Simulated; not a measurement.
# Run report: C$_{2}$F$_{4}$ (charge +1), geometry relaxation

System: C$_{2}$F$_{4}$, charge +1, multiplicity 2.
Method: B3LYP/def2-SVP, UKS.

The geometry comes from this level: PBE0-D4/def2-TZVP.

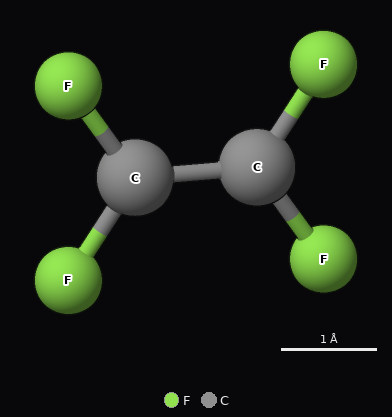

**Figure 1.** The starting structure (ball-and-stick view, seen at a tilt).

### Results in brief

| quantity | value |
| --- | --- |
| outcome | converged |
| total energy | −474.794650 hartree |
| basis functions | 84 |
| largest force | 0.000 eV/Å |
| ⟨S²⟩ | 0.751 |
| SCF solution under orbital rotations | stable |
| hardware | 1 thread of Arm Neoverse V1, 24 GiB of memory available, shared host |
| wall time | 33 s |
| peak memory | 0.22 GiB |

### Input
```yaml
crystal:
  periodic: [false, false, false]
  atoms:
    - {symbol: F, position_ang: [1.169200, -1.134500, -0.708000]}
    - {symbol: C, position_ang: [0.202500, -0.640200, 0.025700]}
    - {symbol: F, position_ang: [-0.337500, -1.520600, 0.832300]}
    - {symbol: C, position_ang: [-0.188400, 0.618800, -0.041100]}
    - {symbol: F, position_ang: [0.351500, 1.499300, -0.847600]}
    - {symbol: F, position_ang: [-1.155200, 1.113100, 0.692600]}
basis:
  gaussian: {orbitals: def2-SVP}
total_charge: 1
magnetization: {spin_polarized: true, initial_magnetization: 1}
hamiltonian: {xc: {name: B3LYP}}
relax: {}
```

Run as:
```bash
dft run molecule.yaml --threads 1 --pin off --max-ram 3480MiB --events-out events.jsonl --progress --plain --runs-dir runs
```

### Output
```
The last accepted step is kept in runs//last_step.txt (removed where the run ends without a failure and the disk answers)
Functional definition: B3LYP
  name "B3LYP"
  parameter a0 = 0.2
  parameter ax = 0.72
  parameter ac = 0.81
  exchange = (1 - a0 - ax)*slater_x + ax*b88_x + a0*exact_x
  correlation = (1 - ac)*vwn_rpa_c + ac*lyp_c
895 factors; integrals over basis functions are off by at most 1.4e-4 eV
mean field evaluation 1: about -12914.6758 eV, gradient 4.1e1 eV
mean field evaluation 2: about -12905.8870 eV, gradient 6.8e1 eV
mean field evaluation 4: about -12919.2251 eV, gradient 6.9e-1 eV
mean field evaluation 8: about -12919.2711 eV, gradient 1.5e-2 eV
mean field evaluation 16: about -12919.2711 eV, gradient 7.0e-5 eV
mean field -12919.27114556 eV, -474.7744576028 hartree, gradient 7.0e-5 eV, S^2 0.751216; 0 other end points of the search recorded, 0 dependent functions left out
the calculation of the forces begins
reference -12919.27126525 eV, -474.7744620014 hartree; 24, 23 occupied and 60, 61 virtual orbitals, 895 factors
relax step   1: F+E_penalty+E_count = -12919.27114556 eV  Δ(F+E_penalty+E_count) = +0.000e0 eV  max|allowed force component| = 8.314e0 eV/Å  Δτ_max = 0.0000 Å  (28 SCF iters, accepted)
these checks for a lower state are left out or cut short: starts, cluster_reference, orbital_swaps, neighbouring_geometries, increment
895 factors; integrals over basis functions are off by at most 1.6e-4 eV
mean field -12919.73203580 eV, -474.7913950068 hartree, gradient 2.5e-5 eV, S^2 0.751223; 0 other end points of the search recorded, 0 dependent functions left out
the calculation of the forces begins
reference -12919.73215559 eV, -474.7913994090 hartree; 24, 23 occupied and 60, 61 virtual orbitals, 895 factors
relax step   2: F+E_penalty+E_count = -12919.73203580 eV  Δ(F+E_penalty+E_count) = -4.609e-1 eV  max|allowed force component| = 3.018e0 eV/Å  Δτ_max = 0.0329 Å  (29 SCF iters, accepted)
these checks for a lower state are left out or cut short: starts, cluster_reference, orbital_swaps, neighbouring_geometries, increment
895 factors; integrals over basis functions are off by at most 1.8e-4 eV
mean field -12919.81729929 eV, -474.7945283821 hartree, gradient 2.0e-5 eV, S^2 0.751230; 0 other end points of the search recorded, 0 dependent functions left out
the calculation of the forces begins
reference -12919.81741829 eV, -474.7945327554 hartree; 24, 23 occupied and 60, 61 virtual orbitals, 895 factors
relax step   3: F+E_penalty+E_count = -12919.81729929 eV  Δ(F+E_penalty+E_count) = -8.526e-2 eV  max|allowed force component| = 1.952e-1 eV/Å  Δτ_max = 0.0230 Å  (31 SCF iters, accepted)
these checks for a lower state are left out or cut short: starts, cluster_reference, orbital_swaps, neighbouring_geometries, increment
895 factors; integrals over basis functions are off by at most 1.8e-4 eV
mean field evaluation 32: about -12919.7707 eV, gradient 4.5e-3 eV
mean field -12919.81932694 eV, -474.7946028969 hartree, gradient 2.6e-5 eV, S^2 0.751257; 0 other end points of the search recorded, 0 dependent functions left out
the calculation of the forces begins
reference -12919.81944592 eV, -474.7946072696 hartree; 24, 23 occupied and 60, 61 virtual orbitals, 895 factors
relax step   4: F+E_penalty+E_count = -12919.81932694 eV  Δ(F+E_penalty+E_count) = -2.028e-3 eV  max|allowed force component| = 1.029e-1 eV/Å  Δτ_max = 0.0081 Å  (30 SCF iters, accepted)
these checks for a lower state are left out or cut short: starts, cluster_reference, orbital_swaps, neighbouring_geometries, increment
895 factors; integrals over basis functions are off by at most 1.8e-4 eV
mean field -12919.82048454 eV, -474.7946454379 hartree, gradient 1.1e-5 eV, S^2 0.751247; 0 other end points of the search recorded, 0 dependent functions left out
the calculation of the forces begins
reference -12919.82060358 eV, -474.7946498125 hartree; 24, 23 occupied and 60, 61 virtual orbitals, 895 factors
relax step   5: F+E_penalty+E_count = -12919.82048454 eV  Δ(F+E_penalty+E_count) = -1.158e-3 eV  max|allowed force component| = 1.159e-2 eV/Å  Δτ_max = 0.0035 Å  (25 SCF iters, accepted)
these checks for a lower state are left out or cut short: starts, cluster_reference, orbital_swaps, neighbouring_geometries, increment
895 factors; integrals over basis functions are off by at most 1.8e-4 eV
mean field -12919.82049010 eV, -474.7946456425 hartree, gradient 3.0e-5 eV, S^2 0.751247; 0 other end points of the search recorded, 0 dependent functions left out
the calculation of the forces begins
reference -12919.82060916 eV, -474.7946500176 hartree; 24, 23 occupied and 60, 61 virtual orbitals, 895 factors
relax step   6: F+E_penalty+E_count = -12919.82049010 eV  Δ(F+E_penalty+E_count) = -5.568e-6 eV  max|allowed force component| = 4.127e-4 eV/Å  Δτ_max = 0.0004 Å  (20 SCF iters, accepted)
```

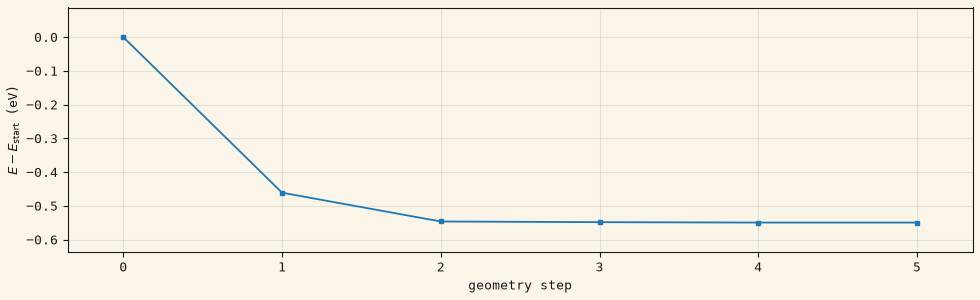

**Figure 2.** Progress of the relaxation, step by step (the first geometry is step 0 here and step 1 in the log).

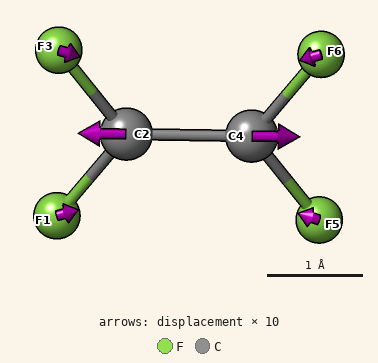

**Figure 3.** The starting structure with the displacements as pink arrows, magnified 10 times (ball-and-stick view, seen at a tilt). The two geometries are laid on each other by the best rigid fit. The largest moves after the best rigid fit, 0.052 Å, are those of C2 and C4. Largest moves by element: C 0.052 Å, F 0.025 Å. Distances before and after: C2–C4 1.320 → 1.424 Å, C2–F3 1.310 → 1.263 Å. Among the angles that change: F1–C2–F3 113.3° → 118.5°, F1–C2–C4 123.4° → 120.7°. After 5 geometry steps the energy has fallen by 0.549 eV. Largest force component: 8.3 eV/Å at the start, 0.00041 eV/Å at the end. (Atoms are counted from 1 in the order of the input.)

```
895 factors; integrals over basis functions are off by at most 1.8e-4 eV
mean field -12919.82049010 eV, -474.7946456425 hartree, gradient 3.0e-5 eV, S^2 0.751247; 1 other end points of the search recorded, 0 dependent functions left out
the calculation of the forces begins
reference -12919.82060916 eV, -474.7946500176 hartree; 24, 23 occupied and 60, 61 virtual orbitals, 895 factors
Total energy: -12919.82060916 eV, -474.7946500176 hartree
Atom 0 at     1.156259    -1.113701    -0.703011 Å, force     0.000155    -0.000006    -0.000052 eV/Å
Atom 1 at     0.217849    -0.689713     0.028329 Å, force    -0.000209     0.000346    -0.000102 eV/Å
Atom 2 at    -0.338393    -1.496735     0.824914 Å, force    -0.000031    -0.000064     0.000141 eV/Å
Atom 3 at    -0.203797     0.668353    -0.043678 Å, force     0.000024    -0.000413    -0.000067 eV/Å
Atom 4 at     0.352416     1.475369    -0.840289 Å, force     0.000126     0.000088    -0.000056 eV/Å
Atom 5 at    -1.142234     1.092326     0.687635 Å, force    -0.000066     0.000049     0.000137 eV/Å
Dipole moment:     0.000011     0.000004     0.000009 e Å
```

### Trajectory as extended XYZ (Å, eV, eV/Å), 6 frames, from step=1 to step=6
```
6
Properties=species:S:1:pos:R:3:forces:R:3 step=1 energy=-12919.27115
F     1.1692   -1.1345   -0.7080   -1.7016   1.3600   1.1236
C     0.2025   -0.6402    0.0257    2.5794  -8.3125   0.4415
F    -0.3375   -1.5206    0.8323    0.6698   1.9689  -1.3012
C    -0.1884    0.6188   -0.0411   -2.5826   8.3140  -0.4393
F     0.3515    1.4993   -0.8476   -0.6685  -1.9689   1.2999
F    -1.1552    1.1131    0.6926    1.7036  -1.3615  -1.1246
6
Properties=species:S:1:pos:R:3:forces:R:3 step=2 energy=-12919.73204
F     1.1601   -1.1328   -0.7001   -0.6777   0.6832   0.3987
C     0.2122   -0.6716    0.0273    0.9362  -3.0168   0.1606
F    -0.3307   -1.5148    0.8240    0.1853   0.9050  -0.4837
C    -0.1981    0.6502   -0.0427   -0.9380   3.0177  -0.1591
F     0.3447    1.4935   -0.8393   -0.1846  -0.9050   0.4830
F    -1.1461    1.1114    0.6847    0.6788  -0.6840  -0.3995
6
Properties=species:S:1:pos:R:3:forces:R:3 step=3 energy=-12919.81730
F     1.1525   -1.1111   -0.7004    0.1734  -0.0488  -0.1453
C     0.2166   -0.6857    0.0281    0.0607  -0.1952   0.0104
F    -0.3367   -1.4927    0.8219   -0.1198  -0.1241   0.1544
C    -0.2025    0.6643   -0.0435   -0.0607   0.1952  -0.0103
F     0.3507    1.4714   -0.8373    0.1198   0.1240  -0.1545
F    -1.1384    1.0897    0.6850   -0.1735   0.0489   0.1453
6
Properties=species:S:1:pos:R:3:forces:R:3 step=4 energy=-12919.81933
F     1.1585   -1.1121   -0.7056   -0.1029  -0.0067   0.0983
C     0.2183   -0.6913    0.0284   -0.0291   0.0941  -0.0049
F    -0.3412   -1.4964    0.8274    0.0915   0.0430  -0.1003
C    -0.2043    0.6700   -0.0438    0.0293  -0.0940   0.0051
F     0.3552    1.4750   -0.8428   -0.0916  -0.0430   0.1003
F    -1.1444    1.0907    0.6903    0.1028   0.0068  -0.0985
6
Properties=species:S:1:pos:R:3:forces:R:3 step=5 energy=-12919.82049
F     1.1563   -1.1133   -0.7032   -0.0024  -0.0030   0.0033
C     0.2178   -0.6895    0.0283    0.0035  -0.0116   0.0006
F    -0.3386   -1.4964    0.8250    0.0038  -0.0014  -0.0030
C    -0.2037    0.6682   -0.0437   -0.0037   0.0115  -0.0007
F     0.3527    1.4750   -0.8404   -0.0038   0.0014   0.0031
F    -1.1422    1.0919    0.6878    0.0025   0.0030  -0.0033
6
Properties=species:S:1:pos:R:3:forces:R:3 step=6 energy=-12919.82049
F     1.1563   -1.1137   -0.7030    0.0002   0.0000  -0.0001
C     0.2178   -0.6897    0.0283   -0.0002   0.0003  -0.0001
F    -0.3384   -1.4967    0.8249    0.0000  -0.0001   0.0001
C    -0.2038    0.6684   -0.0437    0.0000  -0.0004  -0.0001
F     0.3524    1.4754   -0.8403    0.0001   0.0001  -0.0001
F    -1.1422    1.0923    0.6876   -0.0001   0.0000   0.0001
```
